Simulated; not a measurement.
**Puckered GeSe bilayer (AB) in a perpendicular field**

Wanted: the out-of-plane response of the puckered GeSe bilayer (AB). A positive field points along +c.

Method: plane-wave DFT, PBE-D3(BJ), built-in PAW, in the first sound run; inputs show where later runs differ.

**1. The starting structure**

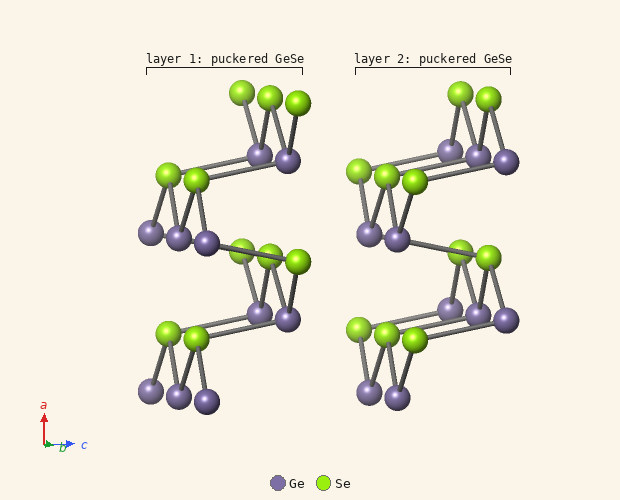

The starting structure, seen from the side, with the c axis across the page (germanium purple, selenium green). 2×2×1 cells are drawn. Some periodic images of atoms are drawn too.

The cell holds 8 atoms: 4 Ge and 4 Se. Its edges and angles: a = 4.260 Å, b = 3.980 Å, c = 47.392 Å, α = 90.0°, β = 90.0°, γ = 90.0°. Regions: layer 1: puckered GeSe, 4 atoms (2 Ge and 2 Se); layer 2: puckered GeSe, 4 atoms (2 Ge and 2 Se). Vacuum lies along c.

**2. Relaxation**

The starting cell is a guess, so the in-plane lattice and the atoms are relaxed first, with the slab cut off from its images along the normal.

Contents of input.yaml:

```yaml
crystal:
  lattice:
    - [4.26, 0.0, 0.0]
    - [0.0, 3.98, 0.0]
    - [0.0, 0.0, 47.3920000006]
  atoms:
    - { symbol: Ge, position: [0.06, 0.0, 0.4135719109] }
    - { symbol: Se, position: [0.44, 0.5, 0.4156819716] }
    - { symbol: Se, position: [0.94, 0.0, 0.4662390277] }
    - { symbol: Ge, position: [0.56, 0.5, 0.4683490885] }
    - { symbol: Ge, position: [0.06, 0.5, 0.5316509115] }
    - { symbol: Se, position: [0.44, 0.0, 0.5337609723] }
    - { symbol: Se, position: [0.94, 0.5, 0.5843180284] }
    - { symbol: Ge, position: [0.56, 0.0, 0.5864280891] }
  periodic: [true, true, false]
kpoints:
  mp_grid: { grid: [8, 8, 1] }
hamiltonian:
  xc: pbe
  dispersion: d3bj
scf:
  occupations: { method: fermi_dirac, width: 0.05 }
  convergence: { dr2_threshold: 1.0e-09 }
relax:
  f_tol: 0.004
  max_steps: 90
  cell: {}
output:
  write_potential: true
  write_density: true
  volumetric_format: npy
```

Started as:

```
dft run input.yaml --threads 4 --pin off --max-ram 12288MiB --backend cpu --events-out ev --progress --plain --runs-dir out
```

Numbers of over 12 decimals in the logs are rounded to 6 here.

Log:

```text
Warning: relax.cell: scf.convergence.dr2_threshold = 1e-9 eV is looser than the 2.41729187573e-10 eV advised for a relaxation that steers and ends on the stress (1e-10 eV for each atom of the cell: 8, times the square of relax.cell.stress_2d_tol = 0.05 N/m over 18.2 Å (the atoms' height at the walk's start and 5 Å past either face), 2.748e-2 GPa, over a crystal's default 0.05). What an SCF threshold leaves in a stress goes as its square root, and in the free energy as the threshold itself, and one threshold admits the most on a small cell: [figures from the program's tests cut] Set scf.convergence.dr2_threshold to 2.41729187573e-10 eV or tighter. [rest of the remark cut]
Engine: dft, aarch64-unknown-linux-gnu
Pseudopotentials: kind: paw
Pseudopotential: Ge, paw, valence charge 14, recommended cutoff 420 eV (normal), Ge.paw
Pseudopotential: Se, paw, valence charge 16, recommended cutoff 420 eV (normal), Se.paw
Functional definition: PBE
  parameter kappa = 0.804
  parameter beta = 0.066725
  exchange = pbe_x(kappa = kappa, mu = beta*pi^2/3)
  correlation = pbe_c(beta = beta)
Crystal: 8 atoms, lattice volume = 803.522 Å³
Basis set: ecut = 420 eV, 15757 PW (Γ), exchange–correlation on 60×54×640 points (8 copies of the dense FFT grid, shifted against one another)
Bands: 72, of which v1, the nominal top of the filled ones, is band 60 counted from 1 (59 counted from 0)
Symmetry: 4 space group operations
Space group: Pmc21 (ITA 26), of the structure as read, at distance tolerance 9.3e-5 Å
k-points: 25 of 64 (time reversal used)
Non-local potential: Ge, projectors of the file, l = 0: 2, l = 1: 2, l = 2: 3, l = 3: 1
Non-local potential: Se, projectors of the file, l = 0: 2, l = 1: 2, l = 2: 3, l = 3: 1
PAW form: soft (Blöchl's): semilocal exchange-correlation on the pseudo side does not see the compensation charge
PAW one-centre angular grid: Ge, 590 points (default); XC on 64 Gauss nodes
PAW one-centre angular grid: Se, 590 points (default); XC on 64 Gauss nodes
Initial density: superposition of atomic densities (neutral atoms: chi_scale 0, normalization atom), corrected by the library's trained network
Initial wavefunctions: pseudopotential atomic-orbital guess
Functional: x = pbe(κ = 0.804, μ = 0.219515), c = pbe(β = 0.066725)
SCF iter   1: F=—  HF=-39060.154143 eV  |F-HF|=—  |Δ(HF+E_count)|=         —  Δρ=9.93e-4  dr2=3.06e-2  ethr=1.77e-3  ⟨swp⟩=10.1  Hψ=8078  notcnv=0  defer=20
preconditioner: auto → Resta (q_TF=auto, 1.987 Å⁻¹)  ε∞=1.8  [insulator: Δε(μ)=1.312 eV  Ē_g=9.125 eV  σ=0.050 eV  W_gap=1.00  n_scr=108 (ndim 8)  ℏωp=8.3 eV  f_vac=0.746  D(μ)=0.00/eV (n_scr^D=0)  ε∞_Penn≈1.8  vacuum switching on, ρ_ref=6.0e-3 e/Å³]
SCF iter   2: F=—  HF=-39060.148513 eV  |F-HF|=—  |Δ(HF+E_count)|=   5.63e-3  Δρ=7.24e-4  dr2=4.64e-2  ethr=2.55e-5  ⟨swp⟩=3.8  Hψ=4122  notcnv=0  defer=99
SCF iter   3: F=—  HF=-39060.144162 eV  |F-HF|=—  |Δ(HF+E_count)|=   4.35e-3  Δρ=3.81e-4  dr2=4.96e-3  ethr=2.55e-5  ⟨swp⟩=2.2  Hψ=2130  notcnv=0  defer=99
SCF iter   4: F=—  HF=-39060.144097 eV  |F-HF|=—  |Δ(HF+E_count)|=   6.55e-5  Δρ=1.40e-4  dr2=3.17e-4  ethr=4.13e-6  ⟨swp⟩=2.4  Hψ=1963  notcnv=0  defer=99
SCF iter   5: F=—  HF=-39060.144204 eV  |F-HF|=—  |Δ(HF+E_count)|=   1.07e-4  Δρ=3.35e-5  dr2=1.54e-5  ethr=2.64e-7  ⟨swp⟩=3.0  Hψ=2520  notcnv=0  defer=99
SCF iter   6: F=—  HF=-39060.144197 eV  |F-HF|=—  |Δ(HF+E_count)|=   6.87e-6  Δρ=1.26e-5  dr2=1.13e-6  ethr=1.29e-8  ⟨swp⟩=3.4  Hψ=3207  notcnv=0  defer=99
SCF iter   7: F=—  HF=-39060.144266 eV  |F-HF|=—  |Δ(HF+E_count)|=   6.90e-5  Δρ=3.80e-6  dr2=1.59e-7  ethr=9.38e-10  ⟨swp⟩=3.0  Hψ=3387  notcnv=0  defer=99
SCF iter   8: F=—  HF=-39060.144266 eV  |F-HF|=—  |Δ(HF+E_count)|=   1.58e-7  Δρ=9.10e-7  dr2=6.38e-9  ethr=1.33e-10  ⟨swp⟩=3.0  Hψ=3340  notcnv=0  defer=99
SCF iter   9: F=-39060.144266 eV  HF=-39060.144266 eV  |F-HF|=9.80e-9  |Δ(HF+E_count)|=   1.47e-8  Δρ=3.31e-7  dr2=6.05e-10  ethr=1.00e-12  ⟨swp⟩=11.1  Hψ=11880  notcnv=0
SCF 1 converged in 9 iterations: F = -39060.144266 eV  dr2 = 6.05e-10
  greatest PAW one-centre occupation: 1.000 electrons in one spin orbital (limit 2), on the Se atom at site 2 (counted from 0), in its partial waves of l = 2
relax step   1: F+E_penalty+E_count = -39060.14426608 eV  Δ(F+E_penalty+E_count) = +0.000e0 eV  max|allowed force component| = 5.011e-1 eV/Å  Δτ_max = 0.0000 Å  P = +1.798 N/m  Ω = 803.522 Å³  fix = [c, alpha, beta]  reactions: c +0.000 N/m  (9 SCF iters, accepted)
Crystal: 8 atoms, lattice volume = 793.236 Å³
Basis set: ecut = 420 eV, 15569 PW (Γ), exchange–correlation on 60×54×640 points (8 copies of the dense FFT grid, shifted against one another)
Initial density: handed on by an earlier stage of this run
Initial wavefunctions: those handed on with the density
iter 1 solved again at ethr=1.07e-4 eV; its pass at ethr=3.10e-3 eV (dr2=1.29e-1 eV) is discarded
SCF iter   1: F=—  HF=-39060.184322 eV  |F-HF|=—  |Δ(HF+E_count)|=         —  Δρ=4.48e-3  dr2=1.29e-1  ethr=1.07e-4  ⟨swp⟩=3.5  Hψ=9669  notcnv=0
preconditioner: auto → Resta (q_TF=auto, 1.992 Å⁻¹)  ε∞=1.8  [insulator: Δε(μ)=1.036 eV  Ē_g=9.082 eV  σ=0.050 eV  W_gap=1.00  n_scr=106 (ndim 8)  ℏωp=8.3 eV  f_vac=0.753  D(μ)=0.00/eV (n_scr^D=0)  ε∞_Penn≈1.8  vacuum switching on, ρ_ref=6.0e-3 e/Å³]
SCF iter   2: F=—  HF=-39060.168823 eV  |F-HF|=—  |Δ(HF+E_count)|=   1.55e-2  Δρ=2.22e-3  dr2=3.02e-2  ethr=1.07e-4  ⟨swp⟩=3.2  Hψ=2606  notcnv=0
SCF iter   3: F=—  HF=-39060.175312 eV  |F-HF|=—  |Δ(HF+E_count)|=   6.49e-3  Δρ=1.20e-3  dr2=7.05e-2  ethr=2.52e-5  ⟨swp⟩=4.7  Hψ=4412  notcnv=0  recentre
SCF iter   4: F=—  HF=-39060.169045 eV  |F-HF|=—  |Δ(HF+E_count)|=   6.27e-3  Δρ=3.53e-4  dr2=5.99e-3  ethr=2.52e-5  ⟨swp⟩=3.0  Hψ=2472  notcnv=0  defer=33
SCF iter   5: F=—  HF=-39060.168533 eV  |F-HF|=—  |Δ(HF+E_count)|=   5.12e-4  Δρ=1.35e-4  dr2=1.06e-4  ethr=4.99e-6  ⟨swp⟩=2.7  Hψ=2353  notcnv=0  defer=37
SCF iter   6: F=—  HF=-39060.168564 eV  |F-HF|=—  |Δ(HF+E_count)|=   3.13e-5  Δρ=3.55e-5  dr2=8.54e-6  ethr=8.87e-8  ⟨swp⟩=3.1  Hψ=3083  notcnv=0  defer=37
SCF iter   7: F=—  HF=-39060.168647 eV  |F-HF|=—  |Δ(HF+E_count)|=   8.26e-5  Δρ=8.44e-6  dr2=5.04e-7  ethr=7.12e-9  ⟨swp⟩=3.0  Hψ=3376  notcnv=0  defer=37
SCF iter   8: F=—  HF=-39060.168647 eV  |F-HF|=—  |Δ(HF+E_count)|=   3.29e-7  Δρ=2.67e-6  dr2=5.86e-8  ethr=4.20e-10  ⟨swp⟩=3.0  Hψ=3194  notcnv=0  defer=37
SCF iter   9: F=—  HF=-39060.168647 eV  |F-HF|=—  |Δ(HF+E_count)|=   9.72e-8  Δρ=7.91e-7  dr2=4.39e-9  ethr=4.88e-11  ⟨swp⟩=3.2  Hψ=3176  notcnv=0  defer=37
[...]
relax step   8: F+E_penalty+E_count = -39060.26597241 eV  Δ(F+E_penalty+E_count) = -6.339e-5 eV  max|allowed force component| = 9.214e-4 eV/Å  Δτ_max = 0.0024 Å  P = +0.006 N/m  Ω = 803.742 Å³  energy of the carried Pulay correction = -6.061e-6 eV  fix = [c, alpha, beta]  reactions: c +0.000 N/m  (6 SCF iters, accepted)
Initial wavefunctions: pseudopotential atomic-orbital guess (no wavefunctions were taken with the density)
iter 1 solved again at ethr=2.74e-7 eV; its pass at ethr=3.10e-3 eV (dr2=3.29e-4 eV) is discarded
SCF iter   1: F=—  HF=-39060.248004 eV  |F-HF|=—  |Δ(HF+E_count)|=         —  Δρ=2.24e-4  dr2=9.27e-6  ethr=2.74e-7  ⟨swp⟩=5.4  Hψ=13957  notcnv=0
preconditioner: auto → Resta (q_TF=auto, 1.987 Å⁻¹)  ε∞=1.8  [insulator: Δε(μ)=1.151 eV  Ē_g=8.991 eV  σ=0.050 eV  W_gap=1.00  n_scr=104 (ndim 8)  ℏωp=8.3 eV  f_vac=0.748  D(μ)=0.00/eV (n_scr^D=0)  ε∞_Penn≈1.8  vacuum switching on, ρ_ref=5.9e-3 e/Å³]
SCF iter   2: F=—  HF=-39060.259611 eV  |F-HF|=—  |Δ(HF+E_count)|=   1.16e-2  Δρ=1.13e-4  dr2=3.35e-6  ethr=7.72e-9  ⟨swp⟩=4.1  Hψ=3801  notcnv=0  defer=1
SCF iter   3: F=—  HF=-39060.264929 eV  |F-HF|=—  |Δ(HF+E_count)|=   5.32e-3  Δρ=3.48e-5  dr2=8.24e-6  ethr=2.79e-9  ⟨swp⟩=3.2  Hψ=2668  notcnv=0  defer=5  recentre
SCF iter   4: F=—  HF=-39060.265898 eV  |F-HF|=—  |Δ(HF+E_count)|=   9.70e-4  Δρ=6.46e-6  dr2=1.48e-7  ethr=2.79e-9  ⟨swp⟩=2.6  Hψ=2321  notcnv=0  defer=7
SCF iter   5: F=—  HF=-39060.265985 eV  |F-HF|=—  |Δ(HF+E_count)|=   8.63e-5  Δρ=9.34e-7  dr2=5.92e-9  ethr=1.23e-10  ⟨swp⟩=3.1  Hψ=2557  notcnv=0  defer=7
iter 6 met the thresholds in force, and the SCF goes on: an eigenvalue changes by 11.45 meV, over its tolerance of 1.05 meV (output.eigenvalues, Limitations)
SCF iter   6: F=-39060.265989 eV  HF=-39060.265989 eV  |F-HF|=1.58e-7  |Δ(HF+E_count)|=   4.00e-6  Δρ=2.83e-7  dr2=6.10e-10  ethr=1.00e-12  ⟨swp⟩=18.2  Hψ=13704  notcnv=0
iter 7 met the thresholds in force, and the SCF goes on: an eigenvalue changes by 2.01 meV, over its tolerance of 1.03 meV (output.eigenvalues, Limitations)
SCF iter   7: F=-39060.265989 eV  HF=-39060.265989 eV  |F-HF|=4.50e-9  |Δ(HF+E_count)|=   1.54e-7  Δρ=8.38e-8  dr2=8.91e-11  ethr=1.00e-12  ⟨swp⟩=7.2  Hψ=9975  notcnv=0
Mixer restart at iter 7: flushing history
SCF iter   8: F=-39060.265989 eV  HF=-39060.265989 eV  |F-HF|=6.04e-10  |Δ(HF+E_count)|=   4.84e-9  Δρ=1.08e-7  dr2=2.77e-10  ethr=1.00e-12  ⟨swp⟩=6.6  Hψ=10052  notcnv=0
WARN: dispersion: an atom stands within reach of a switch of its C6 between two reference coordination numbers of its element: through that C6 alone, e_disp changes by 0.025 eV or more while the distances to its neighbours run over a stretch of 0.05 Å that contains this geometry (sites counted from 0 in the run's list of atoms or, in a supercell that it derives, in that cell's: here a list of 8) — site 3 (Ge): coordination number 3.248 (about 3.02 to 3.47 with every neighbour 0.05 Å farther or nearer), switch near 3.408 between the references 2.919 (weight 0.78) and 3.897 (weight 0.22), e_disp changing by some 0.03 eV; [rest of the remark cut]
SCF 9 converged in 8 iterations: F = -39060.265989 eV  dr2 = 2.77e-10
relax step   9: F+E_penalty+E_count = -39060.26598881 eV  Δ(F+E_penalty+E_count) = -1.640e-5 eV  max|allowed force component| = 9.209e-4 eV/Å  Δτ_max = 0.0000 Å  P = +0.006 N/m  Ω = 803.742 Å³  fix = [c, alpha, beta]  reactions: c +0.000 N/m  stress off target by 8.05e-3 N/m on what of the cell is left free  SCF on the basis re-selected at this cell (its energy is not comparable with the rows above)  (8 SCF iters)
basis re-selected at this cell: Δ(F+E_penalty+E_count) = -1.640e-5 eV, ΔP = -0.000 N/m vs the last step (what re-selecting the basis moved, of the pressure what is left beyond the Pulay correction that the steps carried, after the strain that the cell walked since its last selection, with what the two solves' SCF thresholds leave and, on support functions, any second-order correction that the steps lacked; it is no m [...]
dispersion: the relaxed geometry stands within reach of a switch of an atom's C6, across which e_disp changes (each atom's share, over what another start of this relaxation can change, by strains that relax.cell.fix and crystal.periodic leave, which move a neighbour at the mean distance by 0.05 Å at the most, and each atom moved with its periodic images by 0.025 Å at the most, and none along a coordinate that relax.c [...]
SCF converged after 8 iterations
an eigenvalue changed by more than its tolerance at an iteration that met the thresholds in force, so the SCF went on 2 times, its first undamped step at iteration 7: the last check found none over its tolerance
Free energy (F): -39060.265989 eV
Harris-Foulkes:  -39060.265989 eV  (|F-HF|=6.04e-10)
Internal energy: -39060.265987 eV  (E = F + TS)
E sigma→0 (E₀):  -39060.265988 eV
Entropy (-TS):   -0.000001 eV (-0.000 meV/atom)
Fermi energy:    -4.051627 eV
--- Per-component energies (eV) ---
  E_band       = -3657.174925
  E_kinetic    = 909.081264
  E_local      = -657445.991703  (includes V_loc(G=0)·N_el)
  E_nonlocal   = -726.478275
  E_hartree    = 327295.932095
  E_xc         = -716.823209
  E_vxc        = -646.965768  (∫ρ·V_xc dr)
  E_paw        = -15704.408720  (= ΣΔE_a)
  E_vpaw       = -338.685276  (= ΣTr[D̂ρ^β])
  E_aug_tail   = -0.001209  (compensation charges beyond the density's cutoff)
  E_ewald      = 307330.771591
  E_disp       = -2.347822  (pairwise vdW)
  E_smearing   = -0.000001  (= −TS)
  E_closure    = 0.000000  (closes the sum)
  Σ components = -39060.265989   (vs F -39060.265989, Δ=0.00e0)
--- Forces (eV/Å), atoms counted from 1 ---
  atom   1  Ge    -0.00031615    -0.00000000    -0.00087737
  atom   2  Se     0.00072912     0.00000000     0.00013435
  atom   3  Se     0.00050797     0.00000000     0.00030481
  atom   4  Ge    -0.00092094    -0.00000000     0.00037751
  atom   5  Ge    -0.00092094    -0.00000000    -0.00037751
  atom   6  Se     0.00050797     0.00000000    -0.00030481
  atom   7  Se     0.00072912     0.00000000    -0.00013435
  atom   8  Ge    -0.00031615    -0.00000000     0.00087737
  max |Σ_I F_I| component: 1.02e-8 eV/Å
--- 2D stress c σ (N/m, compression-positive) ---
        0.008050      -0.000000       0.000000
       -0.000000       0.003070       0.000000
        0.000000       0.000000       0.000000
  P = ½ c Tr σ = 0.0056 N/m
--- Band table (eV; the first three rows and the last of 25) ---
  k-point 0: bands = [... 56 lower, -6.4137, -6.2323, -5.2105, -5.1198, -3.3822, -2.0672, -1.8745, -1.8301, ... 8 higher]
  k-point 1: bands = [... 56 lower, -6.1351, -6.0624, -5.2066, -5.1432, -3.3698, -1.9883, -1.6605, -1.4253, ... 8 higher]
  k-point 2: bands = [... 56 lower, -5.8108, -5.7223, -5.3344, -5.2867, -3.2317, -2.7721, -2.5588, -2.0028, ... 8 higher]
  k-point 24: bands = [... 56 lower, -6.3198, -6.3198, -6.3095, -6.3095, -1.6252, -1.6252, -1.4650, -1.4650, ... 8 higher]
  the weakly bound empty levels are not read free of the cell's end (no_gap_told)
--- Relaxed structure (8 steps of the walk, 8 accepted, 1 SCFs on fresh bases) ---
  F+E_penalty+E_count = -39060.26598881 eV   max|allowed force component| = 9.209e-4 eV/Å   (the final SCF, on the basis selected at the relaxed cell)
  cell:  # Å, volume = 803.7421 Å³
    - [4.315874, 0.0, 0.0]
    - [0.0, 3.929551, 0.0]
    - [0.0, 0.0, 47.3920000006]
  atoms:
    - { symbol: Ge, position: [0.045945, 0, 0.414846] }
    - { symbol: Se, position: [0.452434, 0.500000, 0.415204] }
    - { symbol: Se, position: [0.953618, 0, 0.467677] }
    - { symbol: Ge, position: [0.548002, 0.500000, 0.468514] }
    - { symbol: Ge, position: [0.048002, 0.500000, 0.531486] }
    - { symbol: Se, position: [0.453618, 0, 0.532323] }
    - { symbol: Se, position: [0.952434, 0.500000, 0.584796] }
    - { symbol: Ge, position: [0.545945, 0, 0.585154] }
```

The job ended after 5.9 min (4 threads of Arm Neoverse V1, shared host; peak memory 2 GiB; 23 min of CPU time).

Step by step:

```tsv
step	energy less that of the first step (eV)	largest force component (eV/Å)	volume (Å³)
1	0.0000	0.5011	803.52
2	-0.0244	0.3594	793.24
3	-0.1100	0.1094	797.12
4	-0.1129	0.0965	798.62
5	-0.1208	0.0367	803.40
6	-0.1215	0.0138	804.62
7	-0.1216	0.0114	802.93
8	-0.1217	0.0009	803.74
9*	-0.1217	0.0009	803.74
```

Relaxation steps marked * repeat the geometry before them on a plane-wave basis chosen anew for their cell, so energy and pressure can jump there.

Forces are held to the 4 operations that the run works with; a distortion that breaks them can't arise in this run.

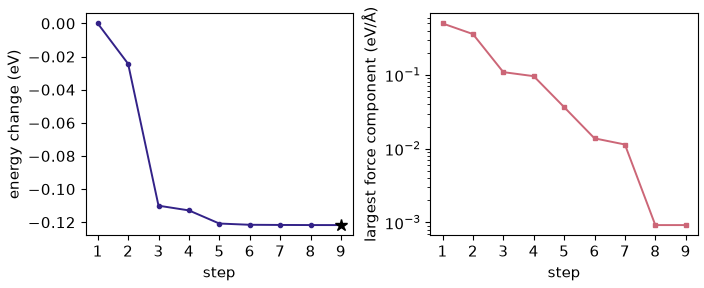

Energy and largest force along the relaxation. Stars mark steps on a basis chosen anew.

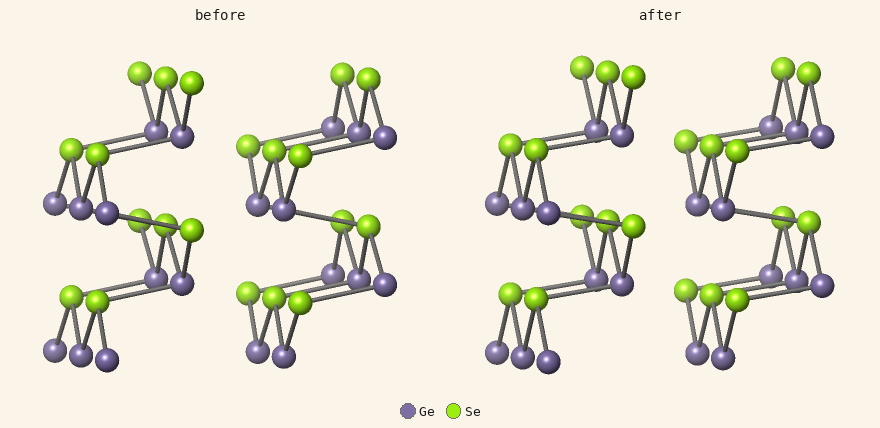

Before and after, at one scale.

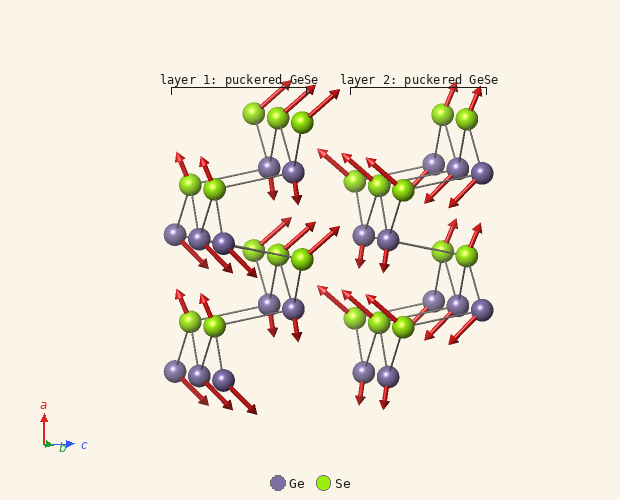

Displacements in the relaxation, exaggerated, measured against the changing cell; the longest in the cell stands for 0.09 Å. 2×2×1 cells are drawn. Some periodic images of atoms are drawn too.

```tsv
cell as run	before	after	change
a (Å)	4.260	4.316	+1.3 %
b (Å)	3.980	3.930	-1.3 %
```

The atoms that moved most (Å, along periodic axes as changes of fractional coordinates times the final cell, across vacuum about the mean position):

```tsv
atom	dx	dy	dz	length
Se3	0.059	0.000	0.068	0.090
Se6	0.059	0.000	-0.068	0.090
Ge1	-0.061	0.000	0.060	0.086
Ge8	-0.061	0.000	-0.060	0.086
Se2	0.054	0.000	-0.023	0.058
Se7	0.054	0.000	0.023	0.058
Ge5	-0.052	0.000	-0.008	0.052
Ge4	-0.052	0.000	0.008	0.052
```

The lattice constant a goes from 4.260 to 4.316 Å.

[end of part 1 of 4]

[Logs are printed without paths, hosts, clocks, repeated set-up lines and the standing remarks that a program may print on its own settings, such as how far it seeks lower states.]

[Hosts, paths, dates, database ids (printed as entryN), source tags and the programs' standing remarks are cut or masked in the printed files.]

[Maps of the electrostatic potential energy from the program leave out the sawtooth potential of an applied field or a dipole correction, so their vacuum need not be flat; planar profiles and work functions include it.]
